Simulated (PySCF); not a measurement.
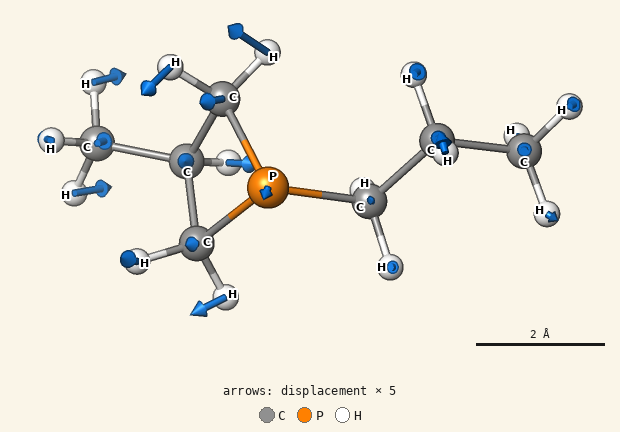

A relaxation of C7H15P. The starting structure is drawn; blue arrows show the displacements, magnified 5 times. The two geometries are superimposed by the best rigid fit.

A ball-and-stick model, seen at a tilt.

The start comes from GFN2-xTB. Its atoms were then displaced at random by about 0.01 Å.

These are results of PBE0-D3(BJ)/def2-SVP geometry optimisation, gas phase (PySCF), not measurements. 

What did the optimiser do to the structure, and how much energy did it gain?

Answer. The largest move after the best rigid fit is that of an H atom, 0.23 Å. Largest moves by element: H 0.23 Å, C 0.14 Å, P 0.05 Å. Some distances before and after: C–H 1.052 → 1.102 Å, C–P 1.823 → 1.862 Å, C–H 1.074 → 1.103 Å, C–P 1.904 → 1.883 Å. Among the angles between lasting bonds that change: H–C–H 109.7° → 106.6°, C–C–H 108.4° → 111.3°, C–C–H 111.1° → 108.4°. After 7 geometry steps the energy has fallen by 4.11 kcal/mol.

Cost: the PBE0-D3(BJ)/def2-SVP geometry optimisation behind this (23 atoms in its input) took 2.5 min (wall time) on one thread of Arm Neoverse V1, with a peak memory of 0.8 GiB. The host was shared with other jobs, which can slow a run.
